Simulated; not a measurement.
# Single-point calculation of FrF

- system: FrF (2 atoms in the cell)
- method: DFT PBE, scalar-relativistic, plane waves, PAW, no spin polarisation

The structure was built on a prototype by a generator; it need not be a known phase. It belongs to a series of runs on one base structure; here: volume 44.730 Å³/atom. Figures and captions count atoms from 1; the log counts them from 0 in places.

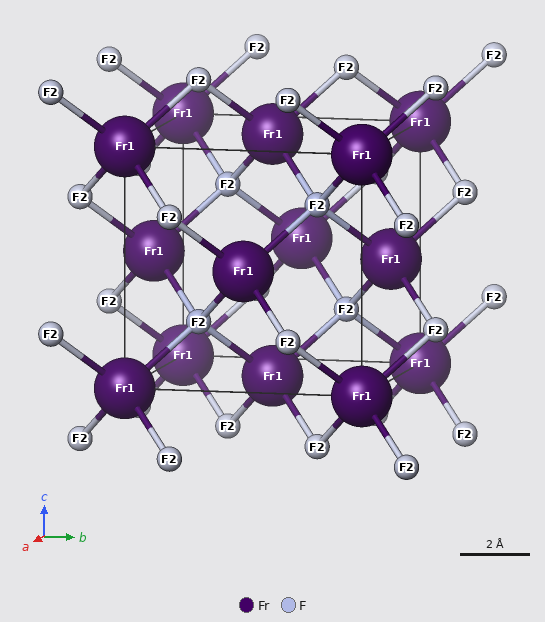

The input geometry (ball-and-stick view of the cell 4 times as large as that of the calculation, set on its symmetry axes, seen slightly off an axis; neighbours outside the cell are drawn fainter; atoms are numbered from 1 in the order of the input).

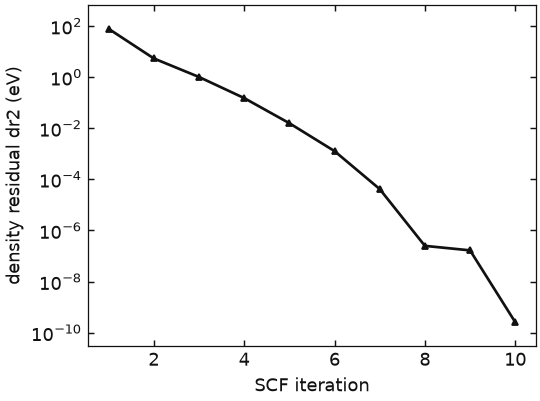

Convergence of the self-consistent field: density residual dr2 against the SCF iteration. The residual falls at every step.

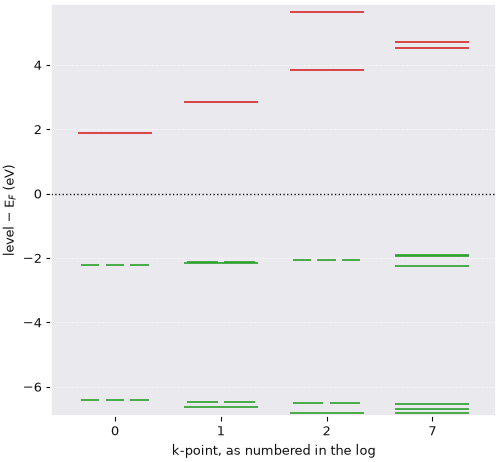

Kohn–Sham levels near the Fermi level (dotted) at the few k-points that the log prints; levels within 0.02 eV of each other stand side by side. Among these points the highest filled and lowest empty levels are 3.80 eV apart; the gap on the full mesh, 3.78 eV, has an edge at a point that isn't printed.

The input that produced these results follows, with the program's output.

Input file:
```yaml
crystal:
  lattice:
    - [0.0, 3.5497571273, 3.5497571273]
    - [3.5497571273, 0.0, 3.5497571273]
    - [3.5497571273, 3.5497571273, 0.0]
  atoms:
    - { symbol: Fr, position: [0.0, 0.0, 0.0] }
    - { symbol: F, position: [0.25, 0.25, 0.25] }
basis:
  ecutwfc: 600
  ecutrho_ratio: 5
kpoints:
  mp_grid: { grid: [4, 4, 4] }
hamiltonian:
  xc: pbe
scf:
  occupations: { method: gaussian, width: 0.05 }
output:
  forces: true
  stress: true
  eigenvalues: true
```

Command:
```bash
dft run input.yaml --threads 4 --pin off --max-ram 9216MiB --backend cpu --events-out ev --progress --plain --runs-dir out
```

Log:
```
Engine: dft, x86_64-unknown-linux-gnu
Pseudopotentials: kind: paw
Pseudopotential: Fr, paw, valence charge 19, recommended cutoff 480 eV (normal), Fr.paw
Pseudopotential: F, paw, valence charge 7, recommended cutoff 420 eV (normal), F.paw
Functional definition: PBE
  parameter kappa = 0.804
  parameter beta = 0.06672455060314922
  exchange = pbe_x(kappa = kappa, mu = beta*pi^2/3)
  correlation = pbe_c(beta = beta)
Crystal: 2 atoms, lattice volume = 89.459 Å³
Basis set: ecut = 600 eV, 2975 PW (Γ), exchange–correlation on 90×90×90 points (8 copies of the dense FFT grid, shifted against one another)
Bands: 17, of which v1, the nominal top of the filled ones, is band 13 counted from 1 (12 counted from 0)
Symmetry: 24 space group operations
Space group: F-43m (ITA 216), of the structure as read, at distance tolerance 4.5e-5 Å
k-points: 8 of 64 (time reversal used)
Non-local potential: Fr, projectors of the file, l = 0: 3, l = 1: 3, l = 2: 3, l = 3: 3
Non-local potential: F, projectors of the file, l = 0: 2, l = 1: 2, l = 2: 1
PAW form: soft (Blöchl's): semilocal exchange-correlation on the pseudo side does not see the compensation charge
PAW one-centre angular grid: Fr, 590 points (default); XC on 64 Gauss nodes
PAW one-centre angular grid: F, 110 points (default); XC on 64 Gauss nodes
Initial density: superposition of atomic densities (chi_scale 0.1, normalization cell, long waves kept (reshape's long-wave potential 0.00 eV rms))
Initial wavefunctions: pseudopotential atomic-orbital guess
Functional: x = pbe(κ = 0.804, μ = 0.2195149727645171), c = pbe(β = 0.06672455060314922)
SCF iter   1: F=—  HF=-15534.764728 eV  |F-HF|=—  |Δ(HF+E_count)|=         —  Δρ=2.83e-1  dr2=7.74e1  ethr=3.10e-3  ⟨swp⟩=6.1  Hψ=823  notcnv=0
preconditioner: auto → LDOS  [insulator: Δε(μ)=0.272 eV  Ē_g=8.691 eV  σ=0.050 eV  W_gap=0.90  n_scr=14 (ndim 8)  ℏωp=13.6 eV  f_vac=0.217  D(μ)=1.62/eV (n_scr^D=14)  ε∞_Penn≈3.4  β→1.0]
SCF iter   2: F=—  HF=-15525.784669 eV  |F-HF|=—  |Δ(HF+E_count)|=    8.98e0  Δρ=1.16e-1  dr2=5.37e0  ethr=3.10e-3  ⟨swp⟩=4.0  Hψ=425  notcnv=0
preconditioner: auto → none  [insulator: Δε(μ)=5.676 eV  Ē_g=10.848 eV  σ=0.050 eV  W_gap=1.00  n_scr=14 (ndim 8)  ℏωp=13.6 eV  f_vac=0.152  D(μ)=0.00/eV (n_scr^D=0)  ε∞_Penn≈2.6  β→0.5]
SCF iter   3: F=—  HF=-15524.865862 eV  |F-HF|=—  |Δ(HF+E_count)|=   9.19e-1  Δρ=3.53e-2  dr2=1.01e0  ethr=3.10e-3  ⟨swp⟩=3.0  Hψ=287  notcnv=0
SCF iter   4: F=—  HF=-15524.730305 eV  |F-HF|=—  |Δ(HF+E_count)|=   1.36e-1  Δρ=9.65e-3  dr2=1.51e-1  ethr=3.10e-3  ⟨swp⟩=2.1  Hψ=241  notcnv=0
SCF iter   5: F=—  HF=-15524.711140 eV  |F-HF|=—  |Δ(HF+E_count)|=   1.92e-2  Δρ=3.61e-3  dr2=1.57e-2  ethr=5.82e-4  ⟨swp⟩=3.0  Hψ=249  notcnv=0
SCF iter   6: F=—  HF=-15524.706899 eV  |F-HF|=—  |Δ(HF+E_count)|=   4.24e-3  Δρ=9.54e-4  dr2=1.27e-3  ethr=6.05e-5  ⟨swp⟩=2.0  Hψ=237  notcnv=0
SCF iter   7: F=—  HF=-15524.706509 eV  |F-HF|=—  |Δ(HF+E_count)|=   3.90e-4  Δρ=1.83e-4  dr2=4.16e-5  ethr=4.88e-6  ⟨swp⟩=2.0  Hψ=160  notcnv=0
SCF iter   8: F=—  HF=-15524.706542 eV  |F-HF|=—  |Δ(HF+E_count)|=   3.29e-5  Δρ=1.41e-5  dr2=2.49e-7  ethr=1.60e-7  ⟨swp⟩=2.0  Hψ=164  notcnv=0
SCF iter   9: F=—  HF=-15524.706542 eV  |F-HF|=—  |Δ(HF+E_count)|=   3.90e-9  Δρ=1.17e-5  dr2=1.66e-7  ethr=3.85e-10  ⟨swp⟩=7.4  Hψ=828  notcnv=0
SCF iter  10: F=-15524.706542 eV  HF=-15524.706542 eV  |F-HF|=1.38e-10  |Δ(HF+E_count)|=   4.63e-8  Δρ=5.18e-7  dr2=2.57e-10  ethr=3.85e-10  ⟨swp⟩=3.0  Hψ=488  notcnv=0
SCF 1 converged in 10 iterations: F = -15524.706542 eV  dr2 = 2.57e-10
  greatest PAW one-centre occupation: 0.994 electrons in one spin orbital (limit 2), on the Fr atom at site 0 (counted from 0), in its partial waves of l = 2
SCF converged after 10 iterations
Free energy (F): -15524.706542 eV
Harris-Foulkes:  -15524.706542 eV  (|F-HF|=1.38e-10)
Internal energy: -15524.706542 eV  (E = F + TS)
E sigma→0 (E₀):  -15524.706542 eV
Fermi energy:    3.223547 eV
--- Per-component energies (eV) ---
  E_band       = -572.580315
  E_kinetic    = 464.027989
  E_local      = -3737.875761  (includes V_loc(G=0)·N_el)
  E_nonlocal   = 434.907634
  E_hartree    = 1505.987550
  E_xc         = -665.488034
  E_vxc        = -271.405151  (∫ρ·V_xc dr)
  E_paw        = -11403.584387  (= ΣΔE_a)
  E_vpaw       = -474.209685  (= ΣTr[D̂ρ^β])
  E_aug_tail   = 0.000252  (compensation charges beyond the density's cutoff)
  E_ewald      = -2122.681784
  E_smearing   = -0.000000  (= −TS)
  E_closure    = 0.000000  (closes the sum)
  Σ components = -15524.706542   (vs F -15524.706542, Δ=0.00e0)
--- Forces (eV/Å), atoms counted from 1 ---
  atom   1  Fr     0.00000000    -0.00000000     0.00000000
  atom   2  F     -0.00000000     0.00000000     0.00000000
  max |Σ_I F_I| component: 4.16e-17 eV/Å
--- Stress (GPa, compression-positive) ---
       -1.298237      -0.000000      -0.000000
       -0.000000      -1.298237       0.000000
       -0.000000       0.000000      -1.298237
  P = ⅓ Tr σ = -1.2982 GPa (-12.982 kbar)
--- Band table (eV; the first three rows and the last of 8) ---
  k-point 0: bands = ["-48.5547", "-48.5547", "-48.5522", "-48.5522", "-48.5522", "-19.5890", "-17.2130", "-3.1943", "-3.1943", "-3.1943", "1.0240", "1.0240", "1.0240", "5.1136", "10.1064", "10.1064", "10.1064"]
  k-point 1: bands = ["-48.5547", "-48.5547", "-48.5522", "-48.5522", "-48.5522", "-19.5666", "-17.2369", "-3.3951", "-3.2448", "-3.2448", "1.0663", "1.0898", "1.0898", "6.0729", "9.3492", "9.7098", "9.7098"]
  k-point 2: bands = ["-48.5547", "-48.5547", "-48.5522", "-48.5522", "-48.5522", "-19.5438", "-17.2614", "-3.5850", "-3.2934", "-3.2934", "1.1511", "1.1511", "1.1604", "7.0716", "8.8777", "9.4478", "9.4478"]
  k-point 7: bands = ["-48.5547", "-48.5547", "-48.5522", "-48.5522", "-48.5522", "-19.5284", "-17.2777", "-3.5804", "-3.4566", "-3.3113", "0.9847", "1.2811", "1.3160", "7.7578", "7.9439", "9.5835", "10.4263"]
```

Results in brief:

| quantity | value |
| --- | --- |
| outcome | converged |
| space group (tolerance 0.01 Å) | F-43m (216) |
| electrons treated | 26 |
| free energy | −15524.7065 eV |
| Fermi energy | 3.224 eV |
| gap on the k-point mesh | 3.78 eV |
| pressure | −1.30 GPa |
| largest force (length of the vector) | under 0.001 eV/Å |
| hardware | 4 threads of Intel Xeon @ 2.50GHz (Skylake/Cascade Lake), 12 GiB of memory available, shared host |
| wall time | 1.4 s (CPU time 4.8 s) |
| peak memory | 0.55 GiB |

Spin–orbit coupling is left out, which matters for Fr.
